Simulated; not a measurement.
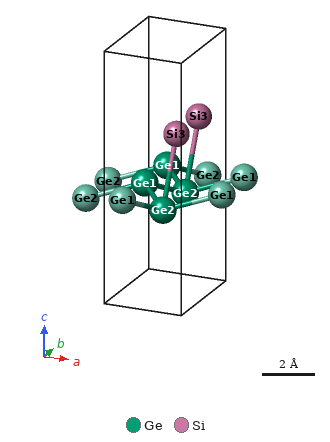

**Figure 1.** The input geometry (ball-and-stick view of the 1 × 2 repeat of the cell, with the vacuum cut short, seen slightly off an axis; neighbours outside the cell are drawn fainter; atoms are numbered from 1 in the order of the input).

## Single-point calculation, with input and output: Ge2Si (part 1 of 2)

- system: Ge2Si (slab, 3 atoms in the cell)
- method: DFT PBE+D3(BJ), scalar-relativistic, plane waves, PAW, PAW set soft_1, spin-polarised

Figures and captions count atoms from 1; the log counts them from 0 in places.

### Log
```
Engine: dft, x86_64-unknown-linux-gnu
Pseudopotentials: kind: paw
Pseudopotential: Ge, paw, valence charge 14, recommended cutoff 420 eV (normal), [file]
Pseudopotential: Si, paw, valence charge 4, recommended cutoff 420 eV (normal), [file]
Functional definition: PBE
  parameter kappa = 0.804
  parameter beta = 0.06672455060314922
  exchange = pbe_x(kappa = kappa, mu = beta*pi^2/3)
  correlation = pbe_c(beta = beta)
Crystal: 3 atoms, lattice volume = 249.230 Å³
Basis set: ecut = 420 eV, 4895 PW (Γ), exchange–correlation on 54×54×240 points (8 copies of the dense FFT grid, shifted against one another)
Bands: 21, of which v1, the nominal top of the filled ones, is band 16 counted from 1 (15 counted from 0)
Symmetry: 2 space group operations
k-points: 25 of 81 (time reversal used)
Non-local potential: Ge, projectors of the file, l = 0: 2, l = 1: 2, l = 2: 3, l = 3: 1
Non-local potential: Si, projectors of the file, l = 0: 2, l = 1: 2, l = 2: 1
PAW form: soft (Blöchl's): semilocal exchange-correlation on the pseudo side does not see the compensation charge
PAW one-centre angular grid: Ge, 590 points (default); XC on 64 Gauss nodes
PAW one-centre angular grid: Si, 110 points (default); XC on 64 Gauss nodes
Initial density: superposition of atomic densities (neutral atoms: chi_scale 0, normalization atom)
Starting moments: Σ|m| = 2 μB on 1 of 3 sites
Initial wavefunctions: pseudopotential atomic-orbital guess
Functional: x = pbe(κ = 0.804, μ = 0.2195149727645171), c = pbe(β = 0.06672455060314922)
SCF iter   1: F=—  HF=-9223.256427 eV  |F-HF|=—  |Δ(HF+E_count)|=         —  Δρ=1.26e-2 (↑1.26e-2 ↓1.00e-2)  dr2=1.30e0  dr2_m=1.85e-1  M=0.658 μB ∫|m|=0.857 μB  β_m=0.30  ethr=3.10e-3  p=-0.000 e·Å  D=-7.18e-7 V/Å  ΔV_dip=0.00 eV  dr2_dipole=1.60e-1  V_vac-E_F(+/−)=5.25/5.25 eV  ⟨swp⟩=7.5  Hψ=5797  notcnv=0
efield: sawtooth ramp at fractional position 0.7860 (placed from the atoms, in the widest stretch of the axis that holds none; the zero of the levels goes with the place), width 0.0400; the density the first Hamiltonian is built on has a dipole p = -0.000 e·Å; the dipole correction subtracts the counter field D = -7.18e-7 V/Å, which shifts the + side's vacuum level by +0.00 eV against the − side's; the planar-averaged density in the ramp window peaks in size at 5.8e-7 e/Å³
preconditioner: auto → LDOS  [metal: Δε(μ)=0.078 eV  Ē_g=7.670 eV  σ=0.100 eV  W_gap=0.40  n_scr=40 (ndim 8)  ℏωp=8.1 eV  f_vac=0.612  D(μ)=1.26/eV (n_scr^D=4)]
spin=Collinear: LDOS preconditioning applied to the charge; magnetization (m = ρ↑ − ρ↓) channel mixes plain (no charge-response kernel on spin).
SCF iter   2: F=—  HF=-9223.317360 eV  |F-HF|=—  |Δ(HF+E_count)|=   6.09e-2  Δρ=9.16e-3 (↑9.16e-3 ↓7.30e-3)  dr2=5.51e-1  dr2_m=1.02e-1  M=0.619 μB ∫|m|=0.783 μB  β_m=0.30  ethr=3.10e-3  p=0.005 e·Å  D=3.82e-3 V/Å  ΔV_dip=-0.07 eV  dr2_dipole=5.57e-2  V_vac-E_F(+/−)=4.81/4.88 eV  ⟨swp⟩=1.6  Hψ=1511  notcnv=0  defer=4  κ⁻¹=1.0e0(r=1)
SCF iter   3: F=—  HF=-9223.341846 eV  |F-HF|=—  |Δ(HF+E_count)|=   2.45e-2  Δρ=5.30e-3 (↑5.30e-3 ↓5.03e-3)  dr2=1.90e-2  dr2_m=5.68e-2  M=0.547 μB ∫|m|=0.714 μB  β_m=0.30  ethr=1.72e-3  p=0.004 e·Å  D=2.84e-3 V/Å  ΔV_dip=-0.05 eV  dr2_dipole=6.27e-4  V_vac-E_F(+/−)=4.19/4.24 eV  ⟨swp⟩=3.1  Hψ=1501  notcnv=0  defer=28  κ⁻¹=2.2e-3(r=2)
SCF iter   4: F=—  HF=-9223.403644 eV  |F-HF|=—  |Δ(HF+E_count)|=   6.18e-2  Δρ=4.12e-3 (↑4.12e-3 ↓3.81e-3)  dr2=3.63e-3  dr2_m=3.55e-2  M=0.486 μB ∫|m|=0.626 μB  β_m=0.30  ethr=5.94e-5  p=-0.012 e·Å  D=-8.47e-3 V/Å  ΔV_dip=0.15 eV  dr2_dipole=4.91e-4  V_vac-E_F(+/−)=4.25/4.09 eV  ⟨swp⟩=2.2  Hψ=1780  notcnv=0  defer=28  κ⁻¹=3.4e-4(r=3)
SCF iter   5: F=—  HF=-9223.441888 eV  |F-HF|=—  |Δ(HF+E_count)|=   3.82e-2  Δρ=3.29e-3 (↑3.29e-3 ↓3.16e-3)  dr2=1.57e-3  dr2_m=2.35e-2  M=0.420 μB ∫|m|=0.544 μB  β_m=0.30  ethr=1.13e-5  p=-0.010 e·Å  D=-7.41e-3 V/Å  ΔV_dip=0.13 eV  dr2_dipole=1.06e-4  V_vac-E_F(+/−)=4.21/4.08 eV  ⟨swp⟩=2.0  Hψ=1247  notcnv=0  defer=28  κ⁻¹=3.2e-4(r=4)
SCF iter   6: F=—  HF=-9223.468094 eV  |F-HF|=—  |Δ(HF+E_count)|=   2.62e-2  Δρ=2.70e-3 (↑2.70e-3 ↓2.56e-3)  dr2=7.59e-4  dr2_m=1.57e-2  M=0.369 μB ∫|m|=0.476 μB  β_m=0.30  ethr=4.92e-6  p=-0.012 e·Å  D=-8.49e-3 V/Å  ΔV_dip=0.15 eV  dr2_dipole=1.69e-5  V_vac-E_F(+/−)=4.25/4.09 eV  ⟨swp⟩=2.0  Hψ=1297  notcnv=0  defer=28  κ⁻¹=4.7e-5(r=5)
SCF iter   7: F=—  HF=-9223.486190 eV  |F-HF|=—  |Δ(HF+E_count)|=   1.81e-2  Δρ=2.14e-3 (↑2.14e-3 ↓2.12e-3)  dr2=8.68e-5  dr2_m=1.04e-2  M=0.329 μB ∫|m|=0.419 μB  β_m=0.30  ethr=2.37e-6  p=-0.014 e·Å  D=-1.04e-2 V/Å  ΔV_dip=0.18 eV  dr2_dipole=5.27e-6  V_vac-E_F(+/−)=4.27/4.08 eV  ⟨swp⟩=2.0  Hψ=1343  notcnv=0  defer=28  κ⁻¹=7.0e-6(r=6)
SCF iter   8: F=—  HF=-9223.498264 eV  |F-HF|=—  |Δ(HF+E_count)|=   1.21e-2  Δρ=1.74e-3 (↑1.74e-3 ↓1.73e-3)  dr2=1.26e-4  dr2_m=6.87e-3  M=0.300 μB ∫|m|=0.374 μB  β_m=0.67  ethr=2.71e-7  p=-0.014 e·Å  D=-1.04e-2 V/Å  ΔV_dip=0.19 eV  dr2_dipole=2.30e-5  V_vac-E_F(+/−)=4.28/4.09 eV  ⟨swp⟩=2.9  Hψ=1427  notcnv=0  defer=30
Mixer restart at iter 8: flushing history
spin-set hold released at iteration 8 (site moments contracting): the magnetisation degrees of freedom join the quasi-Newton model from the next iteration; the mixer history was flushed
SCF iter   9: F=—  HF=-9223.514760 eV  |F-HF|=—  |Δ(HF+E_count)|=   1.65e-2  Δρ=1.06e-3 (↑1.04e-3 ↓1.06e-3)  dr2=3.46e-4  dr2_m=2.50e-3  M=0.244 μB ∫|m|=0.289 μB  β_m=0.55  ethr=2.71e-7  p=-0.015 e·Å  D=-1.06e-2 V/Å  ΔV_dip=0.19 eV  dr2_dipole=6.94e-5  V_vac-E_F(+/−)=4.28/4.09 eV  ⟨swp⟩=3.0  Hψ=1557  notcnv=0  defer=30
density mixer auto → msr1: a metal under ldos (density of states about μ 0.77 of a free-electron gas's, 40 screened modes)
SCF iter  10: F=—  HF=-9223.525930 eV  |F-HF|=—  |Δ(HF+E_count)|=   1.12e-2  Δρ=3.15e-4 (↑3.15e-4 ↓2.85e-4)  dr2=1.19e-4  dr2_m=1.98e-4  M=0.127 μB ∫|m|=0.138 μB  β_m=0.77  ethr=2.71e-7  p=-0.016 e·Å  D=-1.19e-2 V/Å  ΔV_dip=0.21 eV  dr2_dipole=2.14e-5  V_vac-E_F(+/−)=4.29/4.08 eV  ⟨swp⟩=4.0  Hψ=2689  notcnv=0  defer=23
SCF iter  11: F=—  HF=-9223.527248 eV  |F-HF|=—  |Δ(HF+E_count)|=   1.32e-3  Δρ=2.07e-4 (↑2.07e-4 ↓1.53e-4)  dr2=4.92e-5  dr2_m=7.14e-5  M=0.088 μB ∫|m|=0.092 μB  β_m=0.89  ethr=2.71e-7  p=-0.016 e·Å  D=-1.16e-2 V/Å  ΔV_dip=0.21 eV  dr2_dipole=6.02e-6  V_vac-E_F(+/−)=4.29/4.08 eV  ⟨swp⟩=3.0  Hψ=1710  notcnv=0  defer=23
SCF iter  12: F=—  HF=-9223.527889 eV  |F-HF|=—  |Δ(HF+E_count)|=   6.42e-4  Δρ=1.13e-4 (↑1.13e-4 ↓9.57e-5)  dr2=5.62e-5  dr2_m=2.33e-5  M=0.057 μB ∫|m|=0.059 μB  β_m=0.94  ethr=1.54e-7  p=-0.016 e·Å  D=-1.18e-2 V/Å  ΔV_dip=0.21 eV  dr2_dipole=1.34e-5  V_vac-E_F(+/−)=4.29/4.08 eV  ⟨swp⟩=3.0  Hψ=1578  notcnv=0  defer=23
SCF iter  13: F=—  HF=-9223.528128 eV  |F-HF|=—  |Δ(HF+E_count)|=   2.39e-4  Δρ=5.98e-5 (↑5.98e-5 ↓5.46e-5)  dr2=2.75e-6  dr2_m=7.07e-6  M=0.033 μB ∫|m|=0.033 μB  β_m=0.96  ethr=1.54e-7  p=-0.016 e·Å  D=-1.16e-2 V/Å  ΔV_dip=0.21 eV  dr2_dipole=7.56e-8  V_vac-E_F(+/−)=4.28/4.08 eV  ⟨swp⟩=3.5  Hψ=1854  notcnv=0  defer=23
SCF iter  14: F=—  HF=-9223.528204 eV  |F-HF|=—  |Δ(HF+E_count)|=   7.62e-5  Δρ=2.89e-5 (↑2.67e-5 ↓2.89e-5)  dr2=8.17e-7  dr2_m=1.61e-6  M=0.015 μB ∫|m|=0.015 μB  β_m=0.97  ethr=8.58e-9  p=-0.016 e·Å  D=-1.16e-2 V/Å  ΔV_dip=0.21 eV  dr2_dipole=1.71e-8  V_vac-E_F(+/−)=4.28/4.08 eV  ⟨swp⟩=3.1  Hψ=2119  notcnv=0  defer=23
SCF iter  15: F=—  HF=-9223.528220 eV  |F-HF|=—  |Δ(HF+E_count)|=   1.58e-5  Δρ=1.40e-5 (↑1.02e-5 ↓1.40e-5)  dr2=6.38e-7  dr2_m=2.73e-7  M=0.005 μB ∫|m|=0.005 μB  β_m=0.98  ethr=2.55e-9  p=-0.016 e·Å  D=-1.16e-2 V/Å  ΔV_dip=0.21 eV  dr2_dipole=4.47e-8  V_vac-E_F(+/−)=4.28/4.08 eV  ⟨swp⟩=3.0  Hψ=2108  notcnv=0  defer=23
SCF iter  16: F=—  HF=-9223.528222 eV  |F-HF|=—  |Δ(HF+E_count)|=   2.40e-6  Δρ=4.41e-6 (↑4.41e-6 ↓2.95e-6)  dr2=2.62e-7  dr2_m=1.52e-8  M=-0.001 μB ∫|m|=0.001 μB  β_m=0.94  ethr=1.99e-9  p=-0.016 e·Å  D=-1.16e-2 V/Å  ΔV_dip=0.21 eV  dr2_dipole=5.29e-8  V_vac-E_F(+/−)=4.28/4.08 eV  ⟨swp⟩=3.0  Hψ=2062  notcnv=0  defer=23
SCF iter  17: F=—  HF=-9223.528223 eV  |F-HF|=—  |Δ(HF+E_count)|=   1.05e-7  Δρ=1.62e-6 (↑1.62e-6 ↓1.30e-6)  dr2=1.43e-8  dr2_m=2.68e-9  M=0.000 μB ∫|m|=0.000 μB  β_m=0.86  ethr=3.13e-10  p=-0.016 e·Å  D=-1.16e-2 V/Å  ΔV_dip=0.21 eV  dr2_dipole=2.10e-10  V_vac-E_F(+/−)=4.28/4.08 eV  ⟨swp⟩=12.6  Hψ=8036  notcnv=0
SCF iter  18: F=—  HF=-9223.528223 eV  |F-HF|=—  |Δ(HF+E_count)|=   2.47e-8  Δρ=4.99e-7 (↑4.70e-7 ↓4.99e-7)  dr2=3.17e-9  dr2_m=3.74e-10  M=0.000 μB ∫|m|=0.000 μB  β_m=0.83  ethr=4.48e-11  p=-0.016 e·Å  D=-1.16e-2 V/Å  ΔV_dip=0.21 eV  dr2_dipole=5.99e-10  V_vac-E_F(+/−)=4.28/4.08 eV  ⟨swp⟩=10.0  Hψ=6443  notcnv=0
SCF iter  19: F=—  HF=-9223.528223 eV  |F-HF|=—  |Δ(HF+E_count)|=   2.77e-9  Δρ=2.42e-7 (↑1.94e-7 ↓2.42e-7)  dr2=1.06e-10  dr2_m=9.12e-11  M=0.000 μB ∫|m|=0.000 μB  β_m=0.81  ethr=9.91e-12  p=-0.016 e·Å  D=-1.16e-2 V/Å  ΔV_dip=0.21 eV  dr2_dipole=2.85e-12  V_vac-E_F(+/−)=4.28/4.08 eV  ⟨swp⟩=8.6  Hψ=5576  notcnv=0
SCF iter  20: F=-9223.528223 eV  HF=-9223.528223 eV  |F-HF|=4.91e-11  |Δ(HF+E_count)|=  8.33e-10  Δρ=9.08e-8 (↑6.35e-8 ↓9.08e-8)  dr2=7.75e-11  dr2_m=1.07e-11  M=0.000 μB ∫|m|=0.000 μB  ethr=1.00e-12  p=-0.016 e·Å  D=-1.16e-2 V/Å  ΔV_dip=0.21 eV  dr2_dipole=1.44e-11  V_vac-E_F(+/−)=4.28/4.08 eV  ⟨swp⟩=8.0  Hψ=5285  notcnv=0
SCF 1 converged in 20 iterations: F = -9223.528223 eV  dr2 = 7.75e-11
  greatest PAW one-centre occupation: 0.998 electrons in one spin orbital (limit 2), on the Ge atom at site 1 (counted from 0), in its partial waves of l = 2
```

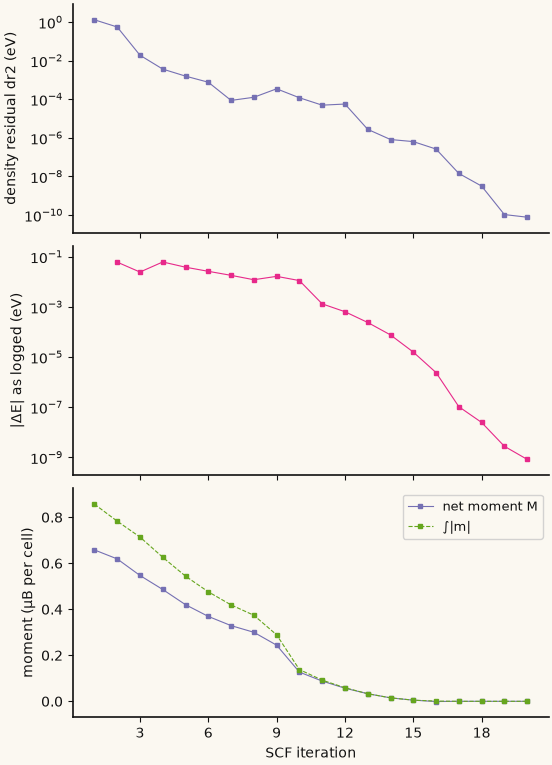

**Figure 2.** Convergence of the self-consistent field: density residual dr2, size of the energy change and magnetic moment against the SCF iteration. The residual comes down, with one marked jump up, by a factor of about 2.5, at step 9. The net moment goes from 0.7 to 0.0 μB per cell, and ∫|m| falls to zero.

Cost: the PBE+D3(BJ) single point behind this (3 atoms in its input) took 22 s (wall time) on one thread of AMD EPYC 9R45 (Zen 5), with a peak memory of 0.55 GiB. The command was `dft run input.yaml --threads 1 --pin off --max-ram 3072MiB --backend cpu --events-out ev --progress --plain --runs-dir out`. The host was shared with other jobs. The program was a development build.
